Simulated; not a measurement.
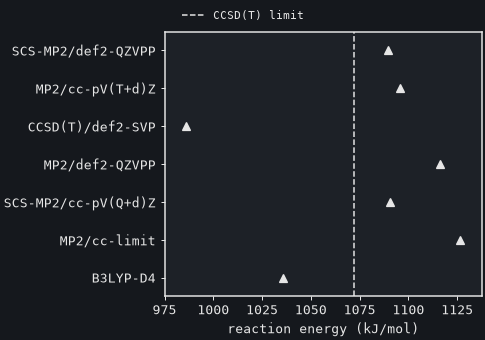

Electronic reaction energy of SiH₂F₂ (F[SiH2]F) → F₂ (FF) + SiH₂ ([SiH2]) [singlet] (SMILES in brackets) at several levels (functionals in def2-TZVPP unless a basis is named), isolated molecules at PBE0-D4 triple-zeta geometries, minima by their frequencies, no zero-point or thermal terms. The line is frozen-core CCSD(T) at the basis limit (scheme: direct). The distance of SCS-MP2/def2-QZVPP, MP2/cc-pV(T+d)Z, CCSD(T)/def2-SVP, MP2/def2-QZVPP and SCS-MP2/cc-pV(Q+d)Z to the limit includes basis error. The limit lies 28.3 kJ/mol from CCSD(T)/def2-TZVPP, so the line itself is uncertain by a part of that.

**Which level comes closest to the line (CCSD(T) limit), and which misses most?**

Closest SCS-MP2/def2-QZVPP (1089.6 kJ/mol), against 1071.9 kJ/mol; farthest CCSD(T)/def2-SVP (986.2 kJ/mol).

**Give the values.**

| level | kJ/mol | less CCSD(T) limit |
| --- | --- | --- |
| SCS-MP2/def2-QZVPP | 1089.6 | 17.7 |
| MP2/cc-pV(T+d)Z | 1095.5 | 23.6 |
| CCSD(T)/def2-SVP | 986.2 | −85.7 |
| MP2/def2-QZVPP | 1116.0 | 44.1 |
| SCS-MP2/cc-pV(Q+d)Z | 1090.6 | 18.7 |
| MP2/cc-limit | 1126.5 | 54.6 |
| B3LYP-D4 | 1035.7 | −36.2 |
| CCSD(T) limit | 1071.9 | 0.0 |
